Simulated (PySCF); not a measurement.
Consider C$_{5}$H$_{8}$O$_{4}$Si (SMILES C[SiH2]C(=O)O[C@H]1CC(=O)O1).

```xyz
18

C     3.0605   -0.4110   -0.9745
Si    2.2636    0.5589    0.4470
C     0.5605   -0.2678    0.7604
O     0.2822   -1.1144    1.5635
O    -0.3524    0.2426   -0.1149
C    -1.6309   -0.3072   -0.1471
C    -2.7449    0.6911   -0.4854
C    -2.8892   -0.1761   -1.7238
O    -3.5949   -0.2108   -2.6734
O    -1.8730   -1.0139   -1.3754
H     3.2280   -1.4497   -0.6977
H     4.0202    0.0153   -1.2525
H     2.4261   -0.4036   -1.8582
H     1.9819    1.9490    0.0844
H     3.0256    0.4567    1.6919
H    -1.7813   -0.9649    0.7175
H    -2.3893    1.6989   -0.6844
H    -3.6015    0.7131    0.1817
```

Geometry: GFN2-xTB.

Method: PBE0/pcSseg-1, SCF density, gas phase, non-relativistic in PySCF 2.14.0.

> What will maps of the electron density and electron localisation function show?

C–O (1.18 Å): ρ at the midpoint is about 3.5 e/Å³; the ELF peaks at about 0.85 between the atoms; a multiple bond.
C–C (1.52 Å): ρ at the midpoint is about 1.7 e/Å³; the ELF peaks at about 0.95 between the atoms, as expected for a shared electron pair.
C–O (1.36 Å): ρ is about 2.4 e/Å³ halfway, with its minimum of 2.1 e/Å³ about 0.5 Å from C; the ELF peaks at about 0.85 between the atoms (a shared but strongly polarised pair).

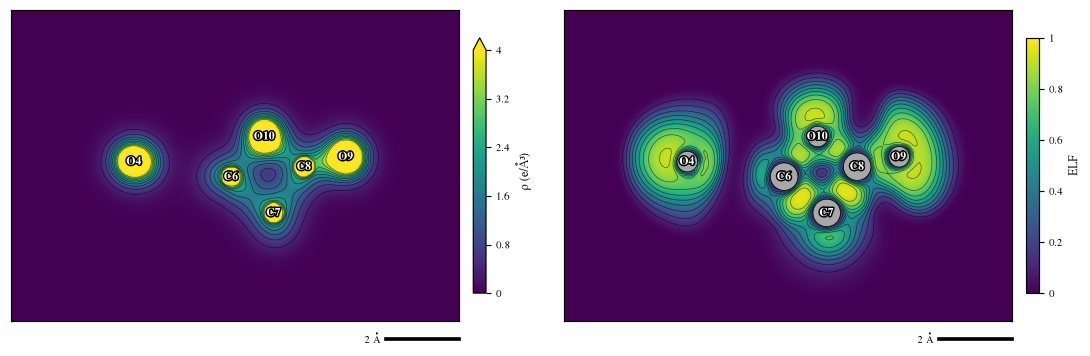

Computed electron density and electron localisation function on the plane of atoms C6, O10 and C8, in this order. Grey discs cover the atomic cores in the ELF map. 

Cost: the PBE0/pcSseg-1 NMR shielding run behind this (18 atoms in its input) took 98 s of wall time on one thread of Arm Neoverse N1, with a peak memory of 0.95 GiB. The host was shared, so the time is rough.
